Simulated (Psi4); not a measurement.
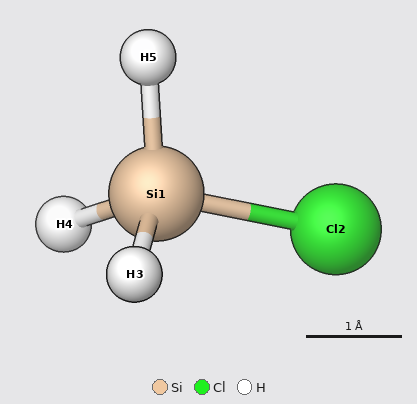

Fig. 1: The input geometry (ball-and-stick view, seen at a tilt; atoms are numbered from 1 in the order of the input). Bond lengths as drawn: Cl–Si 2.05 Å and H–Si 1.48 Å.

# Geometry relaxation of SiH$_{3}$Cl

The run: geometry relaxation of SiH$_{3}$Cl. Method and program: wB97X-D/aug-cc-pVDZ, RKS (Psi4 1.11).

The geometry comes from this level: PBE0-D4/def2-TZVP.

**The input (clh3si_ase.py)**
```python
import numpy as np
from ase.calculators.psi4 import Psi4
from ase import Atoms
from ase.optimize import BFGSLineSearch

a = Atoms(['Si', 'Cl', 'H', 'H', 'H'], positions=[
    [-0.112000, 0.018600, -0.030900],
    [1.838300, -0.513500, 0.329900],
    [-0.950900, -0.488300, 1.079100],
    [-0.534700, -0.585700, -1.314900],
    [-0.190800, 1.495400, -0.104700],
])
calc = Psi4(atoms=a, method='wb97x-d', basis='aug-cc-pVDZ', memory='1600MB', num_threads=1, charge=0, multiplicity=1, label='clh3si', reference='rks')
a.calc = calc

opt = BFGSLineSearch(a)
done = opt.run(fmax=0.01, steps=40)
print('converged:', done)
for s, p in zip(a.symbols, a.positions):
    print(f'{s:2s} {p[0]:12.6f} {p[1]:12.6f} {p[2]:12.6f}')
```

Run on 1 thread of Intel Xeon @ 2.50GHz (Skylake/Cascade Lake), 16 GiB of memory available, shared host.

Run as:
```bash
python clh3si_ase.py
```

**The program's output**
```
gradient() will perform analytic gradient computation.

   => Loading Basis Set <=

    Name: AUG-CC-PVDZ
    Role: ORBITAL
    Keyword: BASIS

   => WB97X-D: Empirical Dispersion <=

    Chai and Head-Gordon Dispersion Correction

        s6 =       1.000000

         ---------------------------------------------------------
                                   SCF
                              RKS Reference
                        1 Threads,   1525 MiB Core
         ---------------------------------------------------------

  ==> Geometry <==

    Molecular point group: c1
    Full point group: C1

    Geometry (in Angstrom), charge = 0, multiplicity = 1:

       Center              X                  Y                   Z               Mass
    ------------   -----------------  -----------------  -----------------  -----------------
         SI          -1.033045695225     0.281831311227    -0.191048113935    27.976926534650
         CL           0.953302706070    -0.260074154503     0.176309283758    34.968852682000
         H           -1.861864830776    -0.233602756562     0.930688820182     1.007825032230
         H           -1.442375079478    -0.331829194755    -1.482270294669     1.007825032230
         H           -1.095788096451     1.765760249550    -0.262443079199     1.007825032230

  Running in c1 symmetry.

  Rotational constants: A =      2.78410  B =      0.21456  C =      0.21456 [cm^-1]
  Rotational constants: A =  83465.19470  B =   6432.27280  C =   6432.26743 [MHz]
  Nuclear repulsion =   85.072162293080552

  Charge       = 0
  Multiplicity = 1
  Electrons    = 34
  Nalpha       = 17
  Nbeta        = 17

  ==> Algorithm <==

  SCF Algorithm Type is DF.
  DIIS enabled.
  MOM disabled.
  Fractional occupation disabled.
  Guess Type is SAD.
  Energy threshold   = 1.00e-08
  Density threshold  = 1.00e-08
  Integral threshold = 1.00e-12

  ==> Primary Basis <==

  Basis Set: AUG-CC-PVDZ
    Blend: AUG-CC-PVDZ
    Number of shells: 37
    Number of basis functions: 81
    Number of Cartesian functions: 85
    Spherical Harmonics?: true
    Max angular momentum: 2

  ==> DFT Potential <==

   => LibXC <=

    Version 7.1.2

   => Composite Functional: WB97X-D <=

    wB97X-D Hyb-GGA Exchange-Correlation Functional

    Deriv               =              1
    GGA                 =           TRUE
    Meta                =          FALSE

    Exchange Hybrid     =           TRUE
    MP2 Hybrid          =          FALSE

   => Exchange-Correlation Functionals <=

    1.0000   wB97X-D range-separated functional

   => Exact (HF) Exchange <=

    0.7780            HF,LR [omega = 0.2000]
    0.2220               HF

   => LibXC Density Thresholds  <==

    XC_HYB_GGA_XC_WB97X_D:  1.00E-14

   => Molecular Quadrature <=

    Radial Scheme          =       TREUTLER
    Pruning Scheme         =           NONE
    Nuclear Scheme         =       TREUTLER

    Blocking Scheme        =         OCTREE
    BS radius alpha        =              1
    Pruning alpha          =              1
    Radial Points          =             75
    Spherical Points       =            302
    Total Points           =         110218
    Total Blocks           =            885
    Max Points             =            256
    Max Functions          =             81
    Weights Tolerance      =       1.00E-15

   => Loading Basis Set <=

    Name: (AUG-CC-PVDZ AUX)
    Role: JKFIT
    Keyword: DF_BASIS_SCF

  ==> Integral Setup <==

  DFHelper Memory: AOs need 0.054 GiB; user supplied 0.865 GiB.
  SCF_SUBTYPE=INCORE selected. In-core MEM_DF algorithm will be used.
  Using in-core AOs.

  ==> MemDFJK: Density-Fitted J/K Matrices <==

    J tasked:                   Yes
    K tasked:                   Yes
    wK tasked:                  Yes
    Omega:                2.000E-01
    Memory [MiB]:               885
    Algorithm:                 Core
    Schwarz Cutoff:           1E-12
    Mask sparsity (%):       0.0000
    Fitting Condition:        1E-10

   => Auxiliary Basis Set <=

  Basis Set: (AUG-CC-PVDZ AUX)
    Blend: AUG-CC-PVDZ-JKFIT
    Number of shells: 116
    Number of basis functions: 352
    Number of Cartesian functions: 405
    Spherical Harmonics?: true
    Max angular momentum: 3

  Cached 100.0% of DFT collocation blocks in 0.253 [GiB].

  Minimum eigenvalue in the overlap matrix is 4.3307994955E-04.
  Reciprocal condition number of the overlap matrix is 5.7697250535E-05.
    Using symmetric orthogonalization.

  ==> Pre-Iterations <==

  SCF Guess: Superposition of Atomic Densities via on-the-fly atomic UHF (no occupation information).

   -------------------------
    Irrep   Nso     Nmo
   -------------------------
     A         81      81
   -------------------------
    Total      81      81
   -------------------------

  ==> Iterations <==

                           Total Energy        Delta E     RMS |[F,P]|

   @DF-RKS iter SAD:  -751.14057758003139   -7.51141e+02   0.00000e+00
   @DF-RKS iter   1:  -751.51287446181959   -3.72297e-01   1.99968e-03 ADIIS/DIIS
   @DF-RKS iter   2:  -751.52726664531008   -1.43922e-02   9.40311e-04 ADIIS/DIIS
   @DF-RKS iter   3:  -751.53036884332835   -3.10220e-03   1.87987e-04 ADIIS/DIIS
   @DF-RKS iter   4:  -751.53057796520159   -2.09122e-04   5.43965e-05 DIIS
   @DF-RKS iter   5:  -751.53059839766502   -2.04325e-05   1.37691e-05 DIIS
   @DF-RKS iter   6:  -751.53059948505711   -1.08739e-06   2.61188e-06 DIIS
   @DF-RKS iter   7:  -751.53059954033449   -5.52774e-08   3.50219e-07 DIIS
   @DF-RKS iter   8:  -751.53059954177320   -1.43871e-09   6.53869e-08 DIIS
   @DF-RKS iter   9:  -751.53059954181833   -4.51337e-11   1.07497e-08 DIIS
   @DF-RKS iter  10:  -751.53059954181947   -1.13687e-12   1.27232e-09 DIIS
  Energy and wave function converged.

  ==> Post-Iterations <==

   Electrons on quadrature grid:
      Ntotal   =   34.0000019727 ; deviation = 1.973e-06

    Orbital Energies [Eh]
    ---------------------

    Doubly Occupied:

       1A   -101.712634     2A    -66.340630     3A     -9.584907
       4A     -7.329902     5A     -7.323464     6A     -7.323464
       7A     -5.448070     8A     -3.794902     9A     -3.791073
      10A     -3.791072    11A     -0.925613    12A     -0.649695
      13A     -0.474435    14A     -0.471777    15A     -0.471758
      16A     -0.399946    17A     -0.399939

    Virtual:

      18A      0.033649    19A      0.039502    20A      0.061717
      21A      0.061718    22A      0.082779    23A      0.082786
      24A      0.099721    25A      0.116629    26A      0.133760
      27A      0.133771    28A      0.137572    29A      0.169780
      30A      0.169786    31A      0.196873    32A      0.196882
      33A      0.200734    34A      0.262311    35A      0.308780
      36A      0.308788    37A      0.325437    38A      0.325447
      39A      0.333495    40A      0.389925    41A      0.390324
      42A      0.421215    43A      0.421217    44A      0.481467
      45A      0.481473    46A      0.502291    47A      0.502298
      48A      0.518708    49A      0.538067    50A      0.545181
      51A      0.545182    52A      0.606802    53A      0.606806
      54A      0.608443    55A      0.723647    56A      0.723650
      57A      0.726634    58A      0.838441    59A      0.857777
      60A      0.857791    61A      0.926817    62A      0.926821
      63A      0.985892    64A      1.087891    65A      1.186381
      66A      1.186402    67A      1.281064    68A      1.281083
      69A      1.338368    70A      1.359024    71A      1.359029
      72A      1.551742    73A      1.613016    74A      1.718227
      75A      1.718239    76A      1.803590    77A      1.911058
      78A      1.911071    79A      1.952292    80A      2.113811
      81A      2.113894

    Final Occupation by Irrep:
              A
    DOCC [    17 ]
    NA   [    17 ]
    NB   [    17 ]

  @DF-RKS Final Energy:  -751.53059954181947

   => Energetics <=

    Nuclear Repulsion Energy =             85.0721622930805523
    One-Electron Energy =               -1207.6554573749201609
    Two-Electron Energy =                 407.5653433460729502
    DFT Exchange-Correlation Energy =     -36.5115780846122533
    Empirical Dispersion Energy =          -0.0010697214405240
    VV10 Nonlocal Energy =                  0.0000000000000000
    Total Energy =                       -751.5305995418194698

Computation Completed

Properties will be evaluated at   0.000000,   0.000000,   0.000000 [a0]

Properties computed using the SCF density matrix

 Multipole Moments:

 ------------------------------------------------------------------------------------
     Multipole            Electronic (a.u.)      Nuclear  (a.u.)        Total (a.u.)
 ------------------------------------------------------------------------------------

 L = 1.  Multiply by 2.5417464519 to convert [e a0] to [Debye]
 Dipole X            :          4.3992946           -5.0200985           -0.6208039
 Dipole Y            :         -1.2001231            1.3694959            0.1693728
 Dipole Z            :          0.8139767           -0.9286876           -0.1147109
 Magnitude           :                                                    0.6536385

 ------------------------------------------------------------------------------------

	total time  =          5 seconds =       0.08 minutes

         ------------------------------------------------------------
                                   SCF GRAD
         ------------------------------------------------------------

  ==> Geometry <==

    Molecular point group: c1
    Full point group: C1

    Geometry (in Angstrom), charge = 0, multiplicity = 1:

       Center              X                  Y                   Z               Mass
    ------------   -----------------  -----------------  -----------------  -----------------
         SI          -1.033045695225     0.281831311227    -0.191048113935    27.976926534650
         CL           0.953302706070    -0.260074154503     0.176309283758    34.968852682000
         H           -1.861864830776    -0.233602756562     0.930688820182     1.007825032230
         H           -1.442375079478    -0.331829194755    -1.482270294669     1.007825032230
         H           -1.095788096451     1.765760249550    -0.262443079199     1.007825032230

  Nuclear repulsion =   85.072162293080552

  ==> Basis Set <==

  Basis Set: AUG-CC-PVDZ
    Blend: AUG-CC-PVDZ
    Number of shells: 37
    Number of basis functions: 81
    Number of Cartesian functions: 85
    Spherical Harmonics?: true
    Max angular momentum: 2

  ==> DFJKGrad: Density-Fitted SCF Gradients <==

    Gradient:                    1
    J tasked:                  Yes
    K tasked:                  Yes
    wK tasked:                 Yes
    Omega:               2.000E-01
    Integrals threads:           1
    Memory [MiB]:             1144
    Schwarz Cutoff:          1E-12
    Fitting Condition:       1E-10

   => Auxiliary Basis Set <=

  Basis Set: (AUG-CC-PVDZ AUX)
    Blend: AUG-CC-PVDZ-JKFIT
    Number of shells: 116
    Number of basis functions: 352
    Number of Cartesian functions: 405
    Spherical Harmonics?: true
    Max angular momentum: 3

  ==> DFT Potential <==

   => LibXC <=

    Version 7.1.2

   => Composite Functional: WB97X-D <=

    wB97X-D Hyb-GGA Exchange-Correlation Functional

    Deriv               =              1
    GGA                 =           TRUE
    Meta                =          FALSE

    Exchange Hybrid     =           TRUE
    MP2 Hybrid          =          FALSE

   => Exchange-Correlation Functionals <=

    1.0000   wB97X-D range-separated functional

   => Exact (HF) Exchange <=

    0.7780            HF,LR [omega = 0.2000]
    0.2220               HF

   => LibXC Density Thresholds  <==

    XC_HYB_GGA_XC_WB97X_D:  1.00E-14

   => Molecular Quadrature <=

    Radial Scheme          =       TREUTLER
    Pruning Scheme         =           NONE
    Nuclear Scheme         =       TREUTLER

    Blocking Scheme        =         OCTREE
    BS radius alpha        =              1
    Pruning alpha          =              1
    Radial Points          =             75
    Spherical Points       =            302
    Total Points           =         110218
    Total Blocks           =            885
    Max Points             =            256
    Max Functions          =             81
    Weights Tolerance      =       1.00E-15

  -Total Gradient:
     Atom            X                  Y                   Z
    ------   -----------------  -----------------  -----------------
       1        0.000117006390    -0.000019903902     0.000074630872
       2        0.000182703188    -0.000052303899     0.000029684417
       3        0.000070791252     0.000002757958    -0.000033007968
       4        0.000043681202    -0.000015258804     0.000003989379
       5        0.000047749947    -0.000044083224     0.000006507119

	total time  =          3 seconds =       0.05 minutes
```

**Standard output**
```
Step[ FC]     Time          Energy          fmax
BFGSLineSearch:    0[  0] 18:49:52   -20450.173971       0.6839
BFGSLineSearch:    1[  2] 18:50:19   -20450.187448       0.1518
BFGSLineSearch:    2[  4] 18:50:45   -20450.189231       0.0245
BFGSLineSearch:    3[  5] 18:50:58   -20450.189253       0.0099
converged: True
Si    -0.127885     0.022932    -0.033731
Cl     1.858463    -0.518974     0.333626
H     -0.956705    -0.492503     1.088006
H     -0.537215    -0.590729    -1.324953
H     -0.190628     1.506860    -0.105126
```

**Trajectory as extended XYZ (Å, eV, eV/Å), 6 frames, from step=0 to step=5**
```
5
Properties=species:S:1:pos:R:3:forces:R:3 step=0 energy=-20450.17414
Si   -0.1120    0.0186   -0.0309   -0.5912   0.1607  -0.1070
Cl    1.8383   -0.5135    0.3299    0.6495  -0.1771   0.1201
H    -0.9509   -0.4883    1.0791   -0.0623  -0.0542   0.1112
H    -0.5347   -0.5857   -1.3149   -0.0221  -0.0647  -0.1227
H    -0.1908    1.4954   -0.1047    0.0118   0.1393  -0.0037
5
Properties=species:S:1:pos:R:3:forces:R:3 step=1 energy=-20450.12228
Si   -0.1804    0.0372   -0.0434    1.4459  -0.3916   0.2584
Cl    1.8940   -0.5287    0.3401   -1.1869   0.3237  -0.2191
H    -0.9664   -0.4912    1.0884   -0.1412  -0.0408   0.1103
H    -0.5462   -0.5896   -1.3290   -0.0946  -0.0477  -0.1400
H    -0.1989    1.5119   -0.1069   -0.0594   0.1667  -0.0166
5
Properties=species:S:1:pos:R:3:forces:R:3 step=2 energy=-20450.18761
Si   -0.1321    0.0241   -0.0346    0.1271  -0.0345   0.0223
Cl    1.8547   -0.5180    0.3329   -0.0065   0.0019  -0.0011
H    -0.9554   -0.4891    1.0818   -0.0872  -0.0513   0.1132
H    -0.5381   -0.5869   -1.3190   -0.0445  -0.0607  -0.1305
H    -0.1932    1.5002   -0.1053   -0.0098   0.1505  -0.0078
5
Properties=species:S:1:pos:R:3:forces:R:3 step=3 energy=-20450.18653
Si   -0.1318    0.0240   -0.0346   -0.1753   0.0474  -0.0296
Cl    1.8553   -0.5181    0.3331   -0.0441   0.0122  -0.0084
H    -0.9703   -0.4932    1.0930    0.1118   0.0607  -0.1362
H    -0.5483   -0.5919   -1.3341    0.0594   0.0717   0.1581
H    -0.1997    1.5179   -0.1072    0.0176  -0.1836   0.0105
5
Properties=species:S:1:pos:R:3:forces:R:3 step=4 energy=-20450.18940
Si   -0.1320    0.0240   -0.0346   -0.0084   0.0024  -0.0008
Cl    1.8550   -0.5180    0.3330   -0.0232   0.0065  -0.0044
H    -0.9620   -0.4909    1.0868    0.0022  -0.0005   0.0003
H    -0.5426   -0.5891   -1.3257    0.0022  -0.0010  -0.0002
H    -0.1961    1.5081   -0.1061    0.0020  -0.0004   0.0004
5
Properties=species:S:1:pos:R:3:forces:R:3 step=5 energy=-20450.18942
Si   -0.1317    0.0240   -0.0345   -0.0060   0.0010  -0.0038
Cl    1.8546   -0.5179    0.3329   -0.0094   0.0027  -0.0015
H    -0.9605   -0.4915    1.0873   -0.0036  -0.0001   0.0017
H    -0.5410   -0.5897   -1.3257   -0.0022   0.0008  -0.0002
H    -0.1945    1.5079   -0.1059   -0.0025   0.0023  -0.0003
```

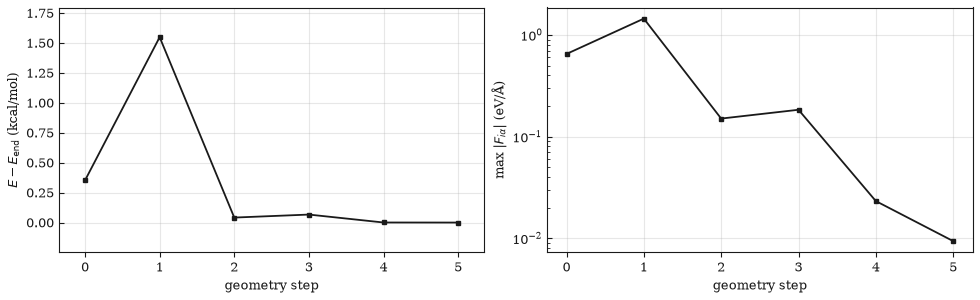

Fig. 2: Progress of the relaxation, step by step (steps are counted from 0).

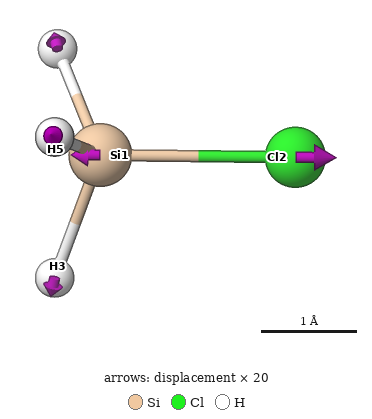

Fig. 3: The starting structure with the displacements as pink arrows, magnified 20 times (ball-and-stick view, seen at a tilt). The two geometries are laid on each other by the best rigid fit. Cl2 moves most after the best rigid fit: 0.022 Å. Largest moves by element: Cl 0.022 Å, Si 0.016 Å, H 0.011 Å. Among the contacts that change: Si1–Cl2 2.054 → 2.091 Å, Si1–H3 1.481 → 1.487 Å. After 5 geometry steps the energy has fallen by 0.35 kcal/mol. The largest force component goes from 0.65 to 0.0094 eV/Å. (Atoms are counted from 1 in the order of the input.)

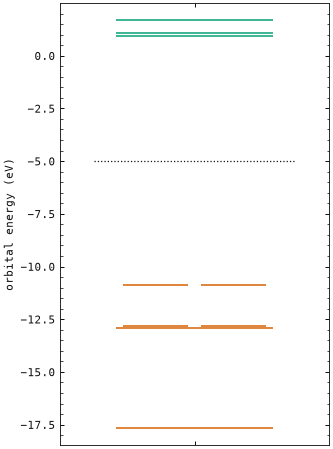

Fig. 4: Orbital energies near the frontier; the dotted line parts filled from empty levels, and levels within 0.02 eV of each other stand side by side. Highest filled −10.88 eV, lowest empty 0.92 eV, 11.80 eV apart.

**Key numbers**

- outcome: converged
- total energy: −751.530600 hartree
- dispersion energy: −0.001070 hartree
- basis functions: 81
- HOMO: −10.88 eV
- LUMO: 0.92 eV
- dipole moment: 1.66 D
- wall time: 77 s
- peak memory: 0.76 GiB
